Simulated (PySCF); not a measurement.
**Saddle-point search of CH4GeO2**

System: CH4GeO2.
Method: B3LYP-D3(BJ)/def2-SVP saddle search from the GFN2-xTB point and Hessian, gas phase (PySCF 2.14.0).

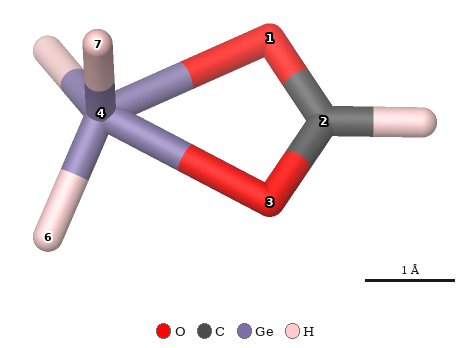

Fig. 1: The starting structure (stick view, seen at a tilt; atoms are numbered from 1 in the order of the input). Sticks mark near contacts. Bond lengths as drawn: C–H 1.10 Å, C–O 1.24 Å, Ge–H 1.49 to 1.51 Å and Ge–O 2.18 to 2.19 Å.

## Results in brief

```json
{"quantity": "outcome", "value": "converged"}
{"quantity": "total energy", "value": "−2267.609615 hartree"}
{"quantity": "hardware", "value": "1 CPU thread, shared host"}
{"quantity": "wall time", "value": "25 s"}
{"quantity": "peak memory", "value": "0.48 GiB"}
```

## The input
```
{"job": {"xc": "B3LYP", "basis": "def2-SVP", "kind": "refine"}, "charge": 0, "multiplicity": 1}
O      0.977885     0.931616    -0.001830
C      1.408237    -0.226963     0.108913
O      0.630805    -1.193231     0.069756
Ge    -1.067584     0.171317    -0.105226
H      2.485492    -0.398427     0.238775
H     -1.757134    -0.984146    -0.795524
H     -1.317138     0.263441     1.365400
H     -1.360563     1.436393    -0.880264
```

The first line tells a small driver script what to run in PySCF; the rest is the geometry in Å.

Command:
```bash
OMP_NUM_THREADS=1 python <driver script> task.json out
```

## What the program printed
```
step      E/eV     max force
  0    -61704.73559   1.1731
  1    -61704.79372   0.3440
  2    -61704.80048   0.0600
  3    -61704.80056   0.0171
  4    -61704.78763   0.4018
  5    -61704.80057   0.0052
```

## Trajectory as extended XYZ (Å, eV, eV/Å), 6 frames, from step=0 to step=5
```
8
Properties=species:S:1:pos:R:3:forces:R:3 step=0 energy=-61704.73559
O     0.9779    0.9316   -0.0018   -0.5810   1.0090  -0.1430
C     1.4082   -0.2270    0.1089    0.9530  -0.1550   0.0650
O     0.6308   -1.1932    0.0698   -0.8690  -0.7780  -0.0790
Ge   -1.0676    0.1713   -0.1052    0.9230  -0.1540  -0.0840
H     2.4855   -0.3984    0.2388    0.3270  -0.0510   0.0660
H    -1.7571   -0.9841   -0.7955   -0.3040  -0.3800  -0.2290
H    -1.3171    0.2634    1.3654   -0.2780   0.0680   0.6620
H    -1.3606    1.4364   -0.8803   -0.1700   0.4410  -0.2580
8
Properties=species:S:1:pos:R:3:forces:R:3 step=1 energy=-61704.79372
O     0.9827    0.9378   -0.0066   -0.0240  -0.1060   0.0100
C     1.4344   -0.2310    0.1019   -0.0080   0.0040   0.0030
O     0.6324   -1.1995    0.0672    0.0080   0.1080   0.0030
Ge   -1.0192    0.1631   -0.0983   -0.3380   0.0550   0.0330
H     2.5181   -0.4044    0.2300    0.0230  -0.0040  -0.0030
H    -1.7805   -0.9999   -0.8053    0.1400   0.1440   0.0930
H    -1.3909    0.2761    1.4016    0.1120  -0.0270  -0.2430
H    -1.3770    1.4579   -0.8905    0.0870  -0.1750   0.1040
8
Properties=species:S:1:pos:R:3:forces:R:3 step=2 energy=-61704.80048
O     0.9748    0.9374   -0.0064    0.0180  -0.0200   0.0030
C     1.4283   -0.2300    0.1029   -0.0590   0.0100  -0.0050
O     0.6249   -1.1966    0.0681    0.0230   0.0140   0.0020
Ge   -1.0325    0.1653   -0.0987    0.0300  -0.0050   0.0010
H     2.5124   -0.4035    0.2310    0.0090  -0.0010  -0.0010
H    -1.7689   -0.9969   -0.8028   -0.0040   0.0120   0.0060
H    -1.3716    0.2725    1.3931   -0.0080   0.0010  -0.0130
H    -1.3674    1.4518   -0.8872   -0.0080  -0.0100   0.0060
8
Properties=species:S:1:pos:R:3:forces:R:3 step=3 energy=-61704.80056
O     0.9756    0.9373   -0.0063   -0.0020  -0.0010  -0.0010
C     1.4280   -0.2300    0.1030    0.0170  -0.0020   0.0010
O     0.6255   -1.1966    0.0689   -0.0010   0.0020   0.0000
Ge   -1.0300    0.1649   -0.0987   -0.0070   0.0010   0.0040
H     2.5127   -0.4037    0.2299   -0.0030   0.0010  -0.0010
H    -1.7693   -0.9950   -0.8021   -0.0020  -0.0040  -0.0020
H    -1.3741    0.2727    1.3914    0.0000   0.0000   0.0010
H    -1.3684    1.4503   -0.8860   -0.0010   0.0030  -0.0030
8
Properties=species:S:1:pos:R:3:forces:R:3 step=4 energy=-61704.78763
O     0.9950    0.9371    0.0054    0.0740   0.0100  -0.0130
C     1.4504   -0.2310    0.0990   -0.3990   0.0470   0.0050
O     0.6334   -1.1903    0.1077    0.0700   0.0020  -0.0250
Ge   -1.0370    0.1636   -0.0819    0.1360  -0.0280   0.0940
H     2.5399   -0.4141    0.1642   -0.0510   0.0050   0.0410
H    -1.7531   -0.9941   -0.8073    0.0020  -0.0440  -0.0150
H    -1.4737    0.2819    1.3896    0.1490  -0.0260  -0.0610
H    -1.3549    1.4469   -0.8766    0.0190   0.0350  -0.0250
8
Properties=species:S:1:pos:R:3:forces:R:3 step=5 energy=-61704.80057
O     0.9759    0.9371   -0.0063    0.0000   0.0000   0.0000
C     1.4287   -0.2301    0.1030   -0.0050   0.0010  -0.0010
O     0.6259   -1.1967    0.0687    0.0000   0.0000   0.0010
Ge   -1.0305    0.1650   -0.0986    0.0020   0.0000   0.0000
H     2.5131   -0.4037    0.2301    0.0010   0.0000  -0.0010
H    -1.7698   -0.9951   -0.8021    0.0010  -0.0010   0.0000
H    -1.3745    0.2728    1.3915    0.0000   0.0000   0.0010
H    -1.3689    1.4506   -0.8862    0.0010   0.0000   0.0000
```

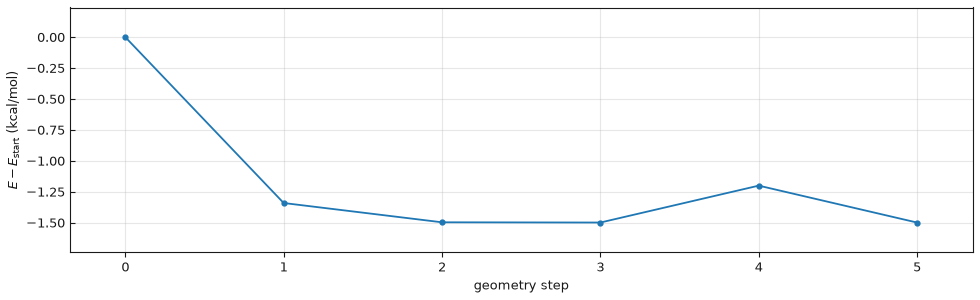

Fig. 2: Progress of the saddle-point search, step by step (steps are counted from 0).

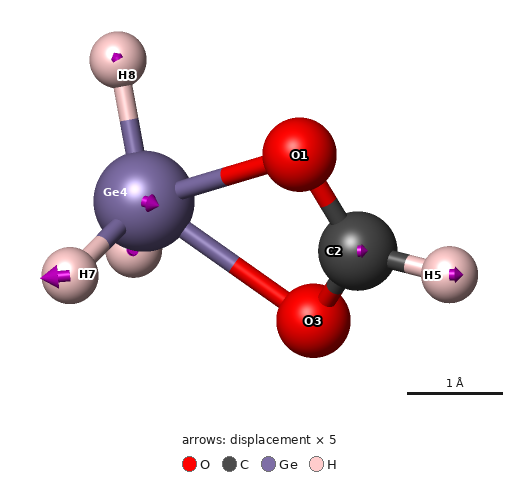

Fig. 3: The starting structure with the displacements as pink arrows, magnified 5 times (ball-and-stick view, seen at a tilt). The two geometries are laid on each other by the best rigid fit. Over 5 geometry steps the energy falls by 1.50 kcal/mol. The largest force component goes from 1 to 0.005 eV/Å. The atom that moves furthest after the best rigid fit is H7 (0.064 Å). By element the largest moves are H 0.064 Å, Ge 0.038 Å, C 0.022 Å, O 0.007 Å. Distances before and after: Ge4–H7 1.494 → 1.533 Å, O3–Ge4 2.186 → 2.151 Å, O1–Ge4 2.185 → 2.152 Å, Ge4–H6 1.512 → 1.545 Å. Among the angles that change: O1–Ge4–H7 95.1° → 98.2°, H6–Ge4–H7 114.8° → 112.8°. (Atoms are counted from 1 in the order of the input.)

Hardware: one thread of Arm Neoverse V1. The machine was shared with other jobs.
